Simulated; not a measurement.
# cyclohexane-1,4-diyl with amine ends, between Cu (111) faces with adatoms

Where do the molecule's levels lie against the Fermi level, and what passes?

Program: an electronic-structure code. Level of theory: DFT PBE, plane waves, PAW; relaxation of a junction, electrodes held but for their tips, in the first sound run; inputs show where later runs differ. Results are calculated unless marked as measured.

## 1. The structure

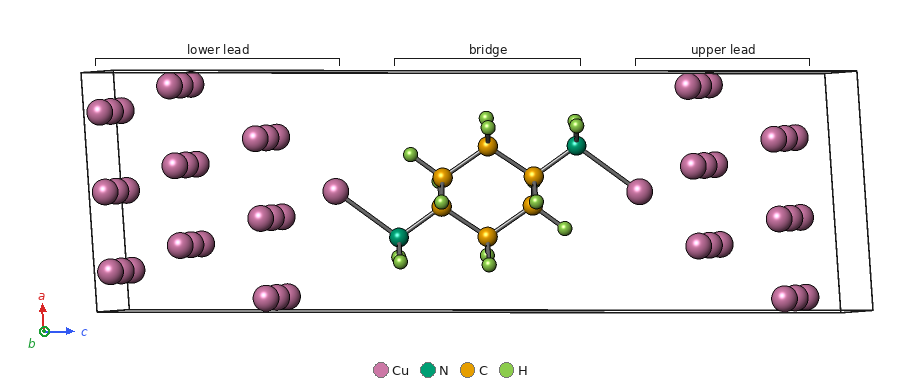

The cell as given, from the side, with the c axis across the page (copper pink, nitrogen teal, carbon orange, hydrogen green).

The cell holds 69 atoms: 47 Cu, 2 N, 6 C and 14 H. Cell: a = 7.700 Å, b = 7.700 Å, c = 20.762 Å, α = 90.0°, β = 90.0°, γ = 60.0°. Electrodes: Cu (111) 3x3 face with an adatom; the apex atoms were set 8.481 Å apart; the free molecule is NC1CCC(N)CC1. Regions: lower lead, 28 atoms (28 Cu); bridge, 22 atoms (2 N, 6 C and 14 H); upper lead, 19 atoms (19 Cu). The structure is stacked along c, and the current runs across the ab planes.

## 2. Relaxation of the scattering region

The bridge and the electrodes' tips relax, while 45 atoms stay at the lead's spacing, so that the ends still repeat as a lead.

Input file input.yaml:

```yaml
crystal:
  lattice:
    - [7.7003928471, 0.0, 0.0]
    - [3.8501964236, 6.6687358247, 0.0]
    - [0.0, 0.0, 20.7624882308]
  atoms:
    - { symbol: Cu, position: [0.833333333, 0.833333333, 0.0] }
    - { symbol: Cu, position: [0.833333333, 0.166666667, 0.0] }
    - { symbol: Cu, position: [0.833333333, 0.5, 0.0] }
    - { symbol: Cu, position: [0.166666667, 0.833333333, 0.0] }
    - { symbol: Cu, position: [0.166666667, 0.166666667, 0.0] }
    - { symbol: Cu, position: [0.166666667, 0.5, 0.0] }
    - { symbol: Cu, position: [0.5, 0.833333333, 0.0] }
    - { symbol: Cu, position: [0.5, 0.166666667, 0.0] }
    - { symbol: Cu, position: [0.5, 0.5, 0.0] }
    - { symbol: Cu, position: [0.944444444, 0.944444444, 0.100940767] }
    - { symbol: Cu, position: [0.944444444, 0.277777778, 0.100940767] }
    - { symbol: Cu, position: [0.944444444, 0.611111111, 0.100940767] }
    - { symbol: Cu, position: [0.277777778, 0.944444444, 0.100940767] }
    - { symbol: Cu, position: [0.277777778, 0.277777778, 0.100940767] }
    - { symbol: Cu, position: [0.277777778, 0.611111111, 0.100940767] }
    - { symbol: Cu, position: [0.611111111, 0.944444444, 0.100940767] }
    - { symbol: Cu, position: [0.611111111, 0.277777778, 0.100940767] }
    - { symbol: Cu, position: [0.611111111, 0.611111111, 0.100940767] }
    - { symbol: Cu, position: [0.055555556, 0.055555556, 0.201881533] }
    - { symbol: Cu, position: [0.055555556, 0.388888889, 0.201881533] }
    - { symbol: Cu, position: [0.055555556, 0.722222222, 0.201881533] }
    - { symbol: Cu, position: [0.388888889, 0.055555556, 0.201881533] }
    - { symbol: Cu, position: [0.388888889, 0.388888889, 0.201881533] }
    - { symbol: Cu, position: [0.388888889, 0.722222222, 0.201881533] }
    - { symbol: Cu, position: [0.722222222, 0.055555556, 0.201881533] }
    - { symbol: Cu, position: [0.722222222, 0.388888889, 0.201881533] }
    - { symbol: Cu, position: [0.722222222, 0.722222222, 0.201881533] }
    - { symbol: Cu, position: [0.5, 0.5, 0.295756446] }
    - { symbol: "N", position: [0.308374465, 0.550825147, 0.37869025] }
    - { symbol: C, position: [0.436687717, 0.471480521, 0.435479572] }
    - { symbol: C, position: [0.310798009, 0.495362096, 0.495536663] }
    - { symbol: C, position: [0.441392455, 0.422323799, 0.555994028] }
    - { symbol: C, position: [0.563311422, 0.528518081, 0.564520198] }
    - { symbol: C, position: [0.689200943, 0.50463657, 0.504463066] }
    - { symbol: C, position: [0.558606154, 0.577675304, 0.444005804] }
    - { symbol: "N", position: [0.691624975, 0.449173005, 0.621309458] }
    - { symbol: H, position: [0.208109828, 0.69952239, 0.384897906] }
    - { symbol: H, position: [0.22486839, 0.482478595, 0.373651031] }
    - { symbol: H, position: [0.540763079, 0.311315739, 0.427329161] }
    - { symbol: H, position: [0.231965122, 0.41071524, 0.48978779] }
    - { symbol: H, position: [0.195381787, 0.653259653, 0.502019151] }
    - { symbol: H, position: [0.345357353, 0.448814059, 0.598144037] }
    - { symbol: H, position: [0.541964383, 0.259495534, 0.552554132] }
    - { symbol: H, position: [0.459236355, 0.688682906, 0.572670673] }
    - { symbol: H, position: [0.768034089, 0.589283183, 0.510211946] }
    - { symbol: H, position: [0.804616826, 0.346738989, 0.497980495] }
    - { symbol: H, position: [0.458033919, 0.740503463, 0.447445862] }
    - { symbol: H, position: [0.65464094, 0.551185632, 0.401855766] }
    - { symbol: H, position: [0.775132256, 0.517518447, 0.626348311] }
    - { symbol: H, position: [0.791888757, 0.300475642, 0.615101776] }
    - { symbol: Cu, position: [0.5, 0.5, 0.704243554] }
    - { symbol: Cu, position: [0.277777778, 0.277777778, 0.798118467] }
    - { symbol: Cu, position: [0.277777778, 0.611111111, 0.798118467] }
    - { symbol: Cu, position: [0.277777778, 0.944444444, 0.798118467] }
    - { symbol: Cu, position: [0.611111111, 0.277777778, 0.798118467] }
    - { symbol: Cu, position: [0.611111111, 0.611111111, 0.798118467] }
    - { symbol: Cu, position: [0.611111111, 0.944444444, 0.798118467] }
    - { symbol: Cu, position: [0.944444444, 0.277777778, 0.798118467] }
    - { symbol: Cu, position: [0.944444444, 0.611111111, 0.798118467] }
    - { symbol: Cu, position: [0.944444444, 0.944444444, 0.798118467] }
    - { symbol: Cu, position: [0.388888889, 0.388888889, 0.899059233] }
    - { symbol: Cu, position: [0.388888889, 0.722222222, 0.899059233] }
    - { symbol: Cu, position: [0.388888889, 0.055555556, 0.899059233] }
    - { symbol: Cu, position: [0.722222222, 0.388888889, 0.899059233] }
    - { symbol: Cu, position: [0.722222222, 0.722222222, 0.899059233] }
    - { symbol: Cu, position: [0.722222222, 0.055555556, 0.899059233] }
    - { symbol: Cu, position: [0.055555556, 0.388888889, 0.899059233] }
    - { symbol: Cu, position: [0.055555556, 0.722222222, 0.899059233] }
    - { symbol: Cu, position: [0.055555556, 0.055555556, 0.899059233] }
kpoints:
  mp_grid: { grid: [2, 2, 1] }
scf:
  occupations: { method: fermi_dirac, width: 0.1 }
hamiltonian:
  xc: pbe
relax:
  constraints:
    - { sites: [0, 1, 2, 3, 4, 5, 6, 7, 8, 9, 10, 11, 12, 13, 14, 15, 16, 17, 18, 19, 20, 21, 22, 23, 24, 25, 26, 51, 52, 53, 54, 55, 56, 57, 58, 59, 60, 61, 62, 63, 64, 65, 66, 67, 68] }
  f_tol: 0.05
  max_steps: 35
```

Launch:

```sh
dft run input.yaml --threads 4 --pin off --max-ram 16384MiB --backend cpu --events-out ev --progress --plain --runs-dir out
```

Numbers of over 12 decimals in the logs are rounded to 6 here.

What it wrote:

```text
Warning: the atoms were moved onto the symmetric positions of the space group found under crystal.symmetry.tolerance 1.0e-5 (fractional; no operation is sought that the atoms, as they stand in a round, miss by more than twice it, and no atom is moved by as much as it), and the run uses the moved positions. Before a round's move an operation carried an atom to 2.06e-5 Å from where it should land, the largest such dist [...]
Engine: dft, aarch64-unknown-linux-gnu
Pseudopotentials: kind: paw
Pseudopotential: Cu, paw, valence charge 19, recommended cutoff 420 eV (normal), Cu.paw
Pseudopotential: N, paw, valence charge 5, recommended cutoff 420 eV (normal), N.paw
Pseudopotential: C, paw, valence charge 4, recommended cutoff 420 eV (normal), C.paw
Pseudopotential: H, paw, valence charge 1, recommended cutoff 420 eV (normal), H.paw
Functional definition: PBE
  parameter kappa = 0.804
  parameter beta = 0.066725
  exchange = pbe_x(kappa = kappa, mu = beta*pi^2/3)
  correlation = pbe_c(beta = beta)
Crystal: 69 atoms, lattice volume = 1066.193 Å³
Basis set: ecut = 420 eV, 20787 PW (Γ), exchange–correlation on 108×108×288 points (8 copies of the dense FFT grid, shifted against one another)
Bands: 565, of which v1, the nominal top of the filled ones, is band 471 counted from 1 (470 counted from 0)
Symmetry: 2 space group operations
Space group: P-1 (ITA 2), of the structure as read, at distance tolerance 1.0e-4 Å
k-points: 4
Non-local potential: Cu, projectors of the file, l = 0: 3, l = 1: 2, l = 2: 3, l = 3: 1
Non-local potential: N, projectors of the file, l = 0: 2, l = 1: 2, l = 2: 1
Non-local potential: C, projectors of the file, l = 0: 2, l = 1: 2, l = 2: 1
Non-local potential: H, projectors of the file, l = 0: 2, l = 1: 1
PAW form: soft (Blöchl's): semilocal exchange-correlation on the pseudo side does not see the compensation charge
PAW one-centre angular grid: Cu, 590 points (default); XC on 64 Gauss nodes
PAW one-centre angular grid: N, 110 points (default); XC on 64 Gauss nodes
PAW one-centre angular grid: C, 110 points (default); XC on 64 Gauss nodes
PAW one-centre angular grid: H, 110 points (default); XC on 64 Gauss nodes
Initial density: superposition of atomic densities (neutral atoms: chi_scale 0, normalization atom), corrected by the library's trained network
Initial wavefunctions: pseudopotential atomic-orbital guess
Functional: x = pbe(κ = 0.804, μ = 0.219515), c = pbe(β = 0.066725)
SCF iter   1: F=—  HF=-313872.612839 eV  |F-HF|=—  |Δ(HF+E_count)|=         —  Δρ=4.49e-3  dr2=7.78e-1  ethr=1.77e-3  ⟨swp⟩=6.0  Hψ=8241  notcnv=0  defer=151
preconditioner: auto → LDOS  [metal: Δε(μ)=0.011 eV  Ē_g=8.659 eV  σ=0.100 eV  W_gap=0.03  n_scr=358 (ndim 8)  ℏωp=27.0 eV  f_vac=0.344  D(μ)=27.11/eV (n_scr^D=188)  β→1.0]
SCF iter   2: F=—  HF=-313872.507574 eV  |F-HF|=—  |Δ(HF+E_count)|=   1.05e-1  Δρ=5.55e-3  dr2=2.62e-1  ethr=8.27e-5  ⟨swp⟩=2.0  Hψ=3833  notcnv=0  defer=273
SCF iter   3: F=—  HF=-313872.533646 eV  |F-HF|=—  |Δ(HF+E_count)|=   2.61e-2  Δρ=6.99e-3  dr2=3.08e-1  ethr=2.79e-5  ⟨swp⟩=2.0  Hψ=4166  notcnv=0  defer=266
SCF iter   4: F=—  HF=-313872.468826 eV  |F-HF|=—  |Δ(HF+E_count)|=   6.48e-2  Δρ=2.09e-3  dr2=4.04e-2  ethr=2.79e-5  ⟨swp⟩=2.0  Hψ=3059  notcnv=0  defer=266
SCF iter   5: F=—  HF=-313872.460964 eV  |F-HF|=—  |Δ(HF+E_count)|=   7.86e-3  Δρ=7.67e-4  dr2=5.27e-3  ethr=4.29e-6  ⟨swp⟩=2.0  Hψ=3174  notcnv=0  defer=266
SCF iter   6: F=—  HF=-313872.460320 eV  |F-HF|=—  |Δ(HF+E_count)|=   6.44e-4  Δρ=2.35e-4  dr2=8.52e-4  ethr=5.60e-7  ⟨swp⟩=2.0  Hψ=3293  notcnv=0  defer=261
SCF iter   7: F=—  HF=-313872.460396 eV  |F-HF|=—  |Δ(HF+E_count)|=   7.59e-5  Δρ=1.16e-4  dr2=2.35e-4  ethr=9.05e-8  ⟨swp⟩=2.0  Hψ=3282  notcnv=0  defer=261
SCF iter   8: F=-313872.460372 eV  HF=-313872.460401 eV  |F-HF|=2.81e-5  |Δ(HF+E_count)|=   4.56e-6  Δρ=4.54e-5  dr2=3.51e-5  ethr=6.64e-9  ⟨swp⟩=3.0  Hψ=7805  notcnv=0
SCF 1 converged in 8 iterations: F = -313872.460372 eV  dr2 = 3.51e-5
  greatest PAW one-centre occupation: 1.000 electrons in one spin orbital (limit 2), on the Cu atom at site 50 (counted from 0), in its partial waves of l = 0
relax step   1: F+E_penalty+E_count = -313872.46037241 eV  Δ(F+E_penalty+E_count) = +0.000e0 eV  max|allowed force component| = 7.153e-1 eV/Å  Δτ_max = 0.0000 Å  (8 SCF iters, dr2 threshold 6.25e-5 eV, accepted)
Initial density: handed on by an earlier stage of this run
Initial wavefunctions: those handed on with the density
iter 1 solved again at ethr=2.26e-5 eV; its pass at ethr=3.10e-3 eV (dr2=2.13e-1 eV) is discarded
SCF iter   1: F=—  HF=-313872.674335 eV  |F-HF|=—  |Δ(HF+E_count)|=         —  Δρ=7.27e-3  dr2=2.14e-1  ethr=2.26e-5  ⟨swp⟩=2.0  Hψ=7994  notcnv=0  defer=248
preconditioner: auto → LDOS  [metal: Δε(μ)=0.113 eV  Ē_g=8.505 eV  σ=0.100 eV  W_gap=0.27  n_scr=358 (ndim 8)  ℏωp=27.0 eV  f_vac=0.343  D(μ)=28.43/eV (n_scr^D=188)  β→1.0]
SCF iter   2: F=—  HF=-313872.699936 eV  |F-HF|=—  |Δ(HF+E_count)|=   2.56e-2  Δρ=3.15e-3  dr2=7.03e-2  ethr=2.26e-5  ⟨swp⟩=3.0  Hψ=3881  notcnv=0  defer=248
SCF iter   3: F=—  HF=-313872.702556 eV  |F-HF|=—  |Δ(HF+E_count)|=   2.62e-3  Δρ=3.93e-3  dr2=1.05e-1  ethr=7.47e-6  ⟨swp⟩=2.2  Hψ=4407  notcnv=0  defer=257
SCF iter   4: F=—  HF=-313872.683958 eV  |F-HF|=—  |Δ(HF+E_count)|=   1.86e-2  Δρ=9.56e-4  dr2=7.46e-3  ethr=7.47e-6  ⟨swp⟩=2.0  Hψ=3731  notcnv=0  defer=257
SCF iter   5: F=—  HF=-313872.682893 eV  |F-HF|=—  |Δ(HF+E_count)|=   1.07e-3  Δρ=3.13e-4  dr2=8.13e-4  ethr=7.92e-7  ⟨swp⟩=2.0  Hψ=3688  notcnv=0  defer=257
SCF iter   6: F=—  HF=-313872.682852 eV  |F-HF|=—  |Δ(HF+E_count)|=   4.05e-5  Δρ=9.47e-5  dr2=1.27e-4  ethr=8.64e-8  ⟨swp⟩=2.0  Hψ=3081  notcnv=0  defer=257
SCF iter   7: F=-313872.682888 eV  HF=-313872.682885 eV  |F-HF|=2.91e-6  |Δ(HF+E_count)|=   3.31e-5  Δρ=2.98e-5  dr2=1.11e-5  ethr=3.40e-9  ⟨swp⟩=2.2  Hψ=7524  notcnv=0
SCF 2 converged in 7 iterations: F = -313872.682888 eV  dr2 = 1.11e-5
relax step   2: F+E_penalty+E_count = -313872.68288836 eV  Δ(F+E_penalty+E_count) = -2.225e-1 eV  max|allowed force component| = 3.281e-1 eV/Å  Δτ_max = 0.1623 Å  (7 SCF iters, dr2 threshold 3.20e-5 eV, accepted)
SCF iter   1: F=—  HF=-313872.781722 eV  |F-HF|=—  |Δ(HF+E_count)|=         —  Δρ=1.00e-2  dr2=4.18e-1  ethr=3.78e-4  ⟨swp⟩=4.0  Hψ=5702  notcnv=0  defer=252
preconditioner: auto → LDOS  [metal: Δε(μ)=0.113 eV  Ē_g=8.526 eV  σ=0.100 eV  W_gap=0.27  n_scr=358 (ndim 8)  ℏωp=27.0 eV  f_vac=0.344  D(μ)=28.76/eV (n_scr^D=188)  β→1.0]
SCF iter   2: F=—  HF=-313872.772271 eV  |F-HF|=—  |Δ(HF+E_count)|=   9.45e-3  Δρ=2.75e-3  dr2=6.07e-2  ethr=4.44e-5  ⟨swp⟩=2.0  Hψ=3859  notcnv=0  defer=261
[...]
E_smearing   = -0.919148  (= −TS)
  E_closure    = 0.000000  (closes the sum)
  Σ components = -313872.761595   (vs F -313872.761595, Δ=0.00e0)
--- Forces (eV/Å), atoms counted from 1 ---
  atom   1  Cu    -0.00474423     0.00278352    -0.00605340
  atom   2  Cu     0.00768333    -0.01491894    -0.00726951
  atom   3  Cu     0.01995281    -0.00062126    -0.00785563
  atom   4  Cu    -0.00768333     0.01491894     0.00726951
  atom   5  Cu     0.00474423    -0.00278352     0.00605340
  atom   6  Cu    -0.01995281     0.00062126     0.00785563
  atom   7  Cu     0.01087166     0.02147942    -0.00096553
  atom   8  Cu    -0.01087166    -0.02147942     0.00096553
  atom   9  Cu     0.00000000     0.00000000     0.00000000
  atom  10  Cu    -0.00799191     0.00839191    -0.04247648
  atom  11  Cu    -0.03715249     0.02115269    -0.04725413
  atom  12  Cu    -0.01584057     0.00700513    -0.04212722
  atom  13  Cu    -0.00367018    -0.03709115    -0.04382997
  atom  14  Cu     0.02911269     0.02061475    -0.04766215
  atom  15  Cu    -0.00092180     0.00417095    -0.17863574
  atom  16  Cu     0.01741363    -0.01517719    -0.03594473
  atom  17  Cu     0.00848542    -0.01040829    -0.20289339
  atom  18  Cu     0.01400063     0.00200391    -0.21430553
  atom  19  Cu     0.01320943     0.00032654    -0.04893678
  atom  20  Cu     0.01076765    -0.01218501    -0.04194812
  atom  21  Cu    -0.01649293     0.00720583     0.01009639
  atom  22  Cu    -0.01623317     0.01530103    -0.03334059
  atom  23  Cu    -0.18484583    -0.15043660    -0.18654057
  atom  24  Cu     0.05699574     0.18567454    -0.10469490
  atom  25  Cu     0.00481359     0.02496519     0.07308774
  atom  26  Cu     0.09998351    -0.02616788     0.09615606
  atom  27  Cu    -0.02555671    -0.02379194     0.08205022
  atom  28  Cu     0.01708259    -0.00738620    -0.01043152
  atom  29  N     -0.01690399     0.00058635    -0.01103719
  atom  30  C     -0.01769612     0.01040458    -0.00675014
  atom  31  C      0.01847869    -0.00534037    -0.01222738
  atom  32  C     -0.01116178     0.02727275    -0.00729605
  atom  33  C      0.01769612    -0.01040458     0.00675014
  atom  34  C     -0.01847869     0.00534037     0.01222738
  atom  35  C      0.01116178    -0.02727275     0.00729605
  atom  36  N      0.01690399    -0.00058635     0.01103719
  atom  37  H      0.00096782    -0.01685627     0.01552381
  atom  38  H      0.01980049     0.00362512     0.02555036
  atom  39  H      0.00279198     0.01003991     0.00127578
  atom  40  H      0.00572972     0.00468863    -0.00948210
[...]
atom  58  Cu     0.01649293    -0.00720583    -0.01009639
  atom  59  Cu    -0.01076765     0.01218501     0.04194812
  atom  60  Cu    -0.01320943    -0.00032654     0.04893678
  atom  61  Cu    -0.01400063    -0.00200391     0.21430553
  atom  62  Cu    -0.00848542     0.01040829     0.20289339
  atom  63  Cu    -0.01741363     0.01517719     0.03594473
  atom  64  Cu     0.00092180    -0.00417095     0.17863574
  atom  65  Cu    -0.02911269    -0.02061475     0.04766215
  atom  66  Cu     0.00367018     0.03709115     0.04382997
  atom  67  Cu     0.01584057    -0.00700513     0.04212722
  atom  68  Cu     0.03715249    -0.02115269     0.04725413
  atom  69  Cu     0.00799191    -0.00839191     0.04247648
  max |Σ_I F_I| component: 5.55e-17 eV/Å
--- Relaxed structure (4 steps of the walk, 4 accepted, 0 SCFs on fresh bases) ---
  F+E_penalty+E_count = -313872.76159476 eV   max|allowed force component| = 2.727e-2 eV/Å
  atoms:
    - { symbol: Cu, position: [0.833333, 0.833333, 2.383359469415979e-17] }
    - { symbol: Cu, position: [0.833333, 0.166667, 2.383359469415979e-17] }
    - { symbol: Cu, position: [0.833333, 0.5, 2.383359469415979e-17] }
    - { symbol: Cu, position: [0.166667, 0.833333, 2.383359469415979e-17] }
    - { symbol: Cu, position: [0.166667, 0.166667, 2.383359469415979e-17] }
    - { symbol: Cu, position: [0.166667, 0.5, 2.383359469415979e-17] }
    - { symbol: Cu, position: [0.500000, 0.833333, 2.383359469415979e-17] }
    - { symbol: Cu, position: [0.500000, 0.166667, 2.383359469415979e-17] }
    - { symbol: Cu, position: [0.500000, 0.5, 2.383359469415979e-17] }
    - { symbol: Cu, position: [0.944444, 0.944444, 0.100941] }
    - { symbol: Cu, position: [0.944444, 0.277777778, 0.100941] }
    - { symbol: Cu, position: [0.944444, 0.611111111, 0.100941] }
    - { symbol: Cu, position: [0.277778, 0.944444, 0.100941] }
    - { symbol: Cu, position: [0.277778, 0.277777778, 0.100941] }
    - { symbol: Cu, position: [0.277778, 0.611111111, 0.100941] }
    - { symbol: Cu, position: [0.611111, 0.944444, 0.100941] }
    - { symbol: Cu, position: [0.611111, 0.277777778, 0.100941] }
    - { symbol: Cu, position: [0.611111, 0.611111111, 0.100941] }
    - { symbol: Cu, position: [0.055556, 0.055556, 0.201882] }
    - { symbol: Cu, position: [0.055556, 0.388889, 0.201882] }
    - { symbol: Cu, position: [0.055556, 0.722222, 0.201882] }
    - { symbol: Cu, position: [0.388889, 0.055556, 0.201882] }
    - { symbol: Cu, position: [0.388889, 0.388889, 0.201882] }
    - { symbol: Cu, position: [0.388889, 0.722222, 0.201882] }
    - { symbol: Cu, position: [0.722222, 0.055556, 0.201882] }
    - { symbol: Cu, position: [0.722222222, 0.388889, 0.201882] }
    - { symbol: Cu, position: [0.722222, 0.722222, 0.201882] }
    - { symbol: Cu, position: [0.498960, 0.499021, 0.292829] }
    - { symbol: N, position: [0.336111, 0.538661, 0.372961] }
    - { symbol: C, position: [0.445694, 0.468648, 0.434616] }
    - { symbol: C, position: [0.309638, 0.498649, 0.492417] }
    - { symbol: C, position: [0.431188, 0.427669, 0.554765] }
    - { symbol: C, position: [0.554306, 0.531352, 0.565384] }
    - { symbol: C, position: [0.690362, 0.501351, 0.507583] }
    - { symbol: C, position: [0.568812, 0.572331, 0.445235] }
    - { symbol: N, position: [0.663889, 0.461339, 0.627039] }
    - { symbol: H, position: [0.232206, 0.688794, 0.374904] }
    - { symbol: H, position: [0.257033, 0.467361, 0.362526] }
    - { symbol: H, position: [0.550390, 0.306553, 0.428534] }
    - { symbol: H, position: [0.227005, 0.417989, 0.484590] }
    - { symbol: H, position: [0.196437, 0.659380, 0.496394] }
    - { symbol: H, position: [0.332872, 0.455268, 0.596666] }
    - { symbol: H, position: [0.533981, 0.263945, 0.552746] }
    - { symbol: H, position: [0.449610, 0.693447, 0.571466] }
    - { symbol: H, position: [0.772995, 0.582011, 0.515410] }
    - { symbol: H, position: [0.803563, 0.340620, 0.503606] }
    - { symbol: H, position: [0.466019, 0.736055, 0.447254] }
    - { symbol: H, position: [0.667128, 0.544732, 0.403334] }
    - { symbol: H, position: [0.742967, 0.532639, 0.637474] }
    - { symbol: H, position: [0.767794, 0.311206, 0.625096] }
    - { symbol: Cu, position: [0.501040, 0.500979, 0.707171] }
    - { symbol: Cu, position: [0.277778, 0.277777778, 0.798118467] }
    - { symbol: Cu, position: [0.277778, 0.611111111, 0.798118467] }
    - { symbol: Cu, position: [0.277778, 0.944444, 0.798118467] }
    - { symbol: Cu, position: [0.611111, 0.277777778, 0.798118467] }
    - { symbol: Cu, position: [0.611111, 0.611111111, 0.798118467] }
    - { symbol: Cu, position: [0.611111, 0.944444, 0.798118467] }
    - { symbol: Cu, position: [0.944444, 0.277777778, 0.798118467] }
    - { symbol: Cu, position: [0.944444, 0.611111111, 0.798118467] }
    - { symbol: Cu, position: [0.944444, 0.944444, 0.798118467] }
    - { symbol: Cu, position: [0.388889, 0.388889, 0.899059233] }
    - { symbol: Cu, position: [0.388889, 0.722222, 0.899059233] }
    - { symbol: Cu, position: [0.388889, 0.055556, 0.899059233] }
    - { symbol: Cu, position: [0.722222222, 0.388889, 0.899059233] }
    - { symbol: Cu, position: [0.722222, 0.722222, 0.899059233] }
    - { symbol: Cu, position: [0.722222, 0.055556, 0.899059233] }
    - { symbol: Cu, position: [0.055556, 0.388889, 0.899059233] }
    - { symbol: Cu, position: [0.055556, 0.722222, 0.899059233] }
    - { symbol: Cu, position: [0.055556, 0.055556, 0.899059233] }
[key lines of the parts left out:]
SCF converged after 9 iterations
Free energy (F): -313872.761595 eV
Fermi energy:    8.241586 eV
```

Elapsed: 3.6 min, on 4 threads of Arm Neoverse V2, shared host; peak memory 8.8 GiB.

This run has no spin polarisation although its electron count is odd.

(Part 1 of 3 ends here.)

[Logs are printed without paths, hosts, clocks, repeated set-up lines and the standing remarks that a program may print on its own settings, such as how far it seeks lower states.]

[Hosts, paths, dates, database ids (printed as entryN), source tags and the programs' standing remarks are cut or masked in the printed files.]
